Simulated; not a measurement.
# States layer by layer in 1T-PbBr₂ under 2H-MoTe₂

The density of states of 1T-PbBr₂ under 2H-MoTe₂, projected onto the atoms of each layer (PBE-D3(BJ), 24 × 24 k-points in the plane). Symbols along the top name the layers, the dashed line is the valence edge. The brightest or darkest 1 % of values share one colour.

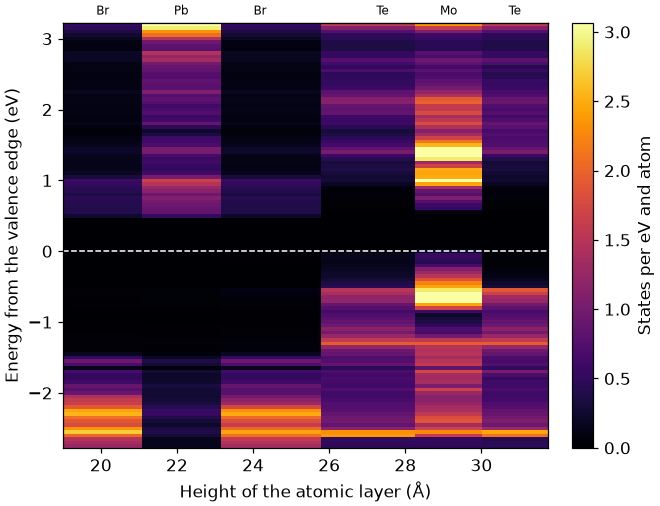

The lower sheet, 1T-PbBr₂, has hardly any states from −1.5 to 0.5 eV, the upper one, 2H-MoTe₂, from −0.1 to 0.7 eV. Both edges of 2H-MoTe₂ lie higher, so electrons come to rest in 1T-PbBr₂ and holes in 2H-MoTe₂: a staggered (type-II) alignment. Spin–orbit coupling is left out. Both sheets share one cell in the plane, so at least one of them is strained.

Values given without a source come from calculations.

Cost of the run (SCF, bands and DOS, PBE-D3(BJ), Te2MoPbBr2, 6 atoms, k-mesh 24×24×1, cutoff 420 eV): 2.1 min of wall time on 4 threads of Arm Neoverse V1, shared host.
